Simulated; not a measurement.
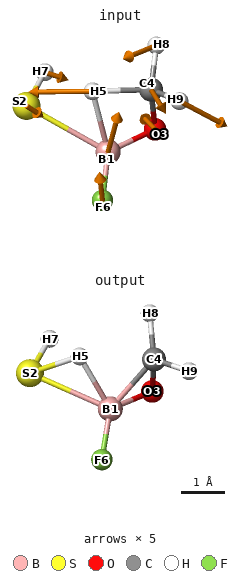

The structure of CH4BFOS (coarse preliminary run) before (top) and after (bottom) a saddle-point search, at one scale. The orange arrows give the displacements, magnified 5 times.

A ball-and-stick model, seen at a tilt.

The reaction that was planned forms S2–H5, B1–C4 and breaks B1–S2, C4–H5 (atoms numbered from 1 in input order).

These are results of RKS PBE0-D4/def2-SVP, not measurements.

Summarise the run.

The search converged after 12 steps with a largest force component of 0.0043 eV/Å and a curvature of −4.92 eV/Å² along the mode that it followed. The largest moves after the best rigid fit, 0.30 Å, are those of H5 and H9. By element the largest moves are H 0.30 Å, B 0.26 Å, F 0.17 Å, O 0.17 Å, C 0.14 Å, S 0.12 Å. Among the contacts that change: C4–H5 1.390 → 1.760 Å, S2–H5 1.802 → 1.523 Å, B1–C4 1.865 → 1.596 Å, B1–H5 1.655 → 1.532 Å. Among the angles between lasting bonds that change: B1–O3–C4 83.5° → 68.9°, S2–B1–O3 120.4° → 115.4°, S2–B1–F6 110.9° → 107.0°. The run took about 2.2 core-minutes on a shared host.
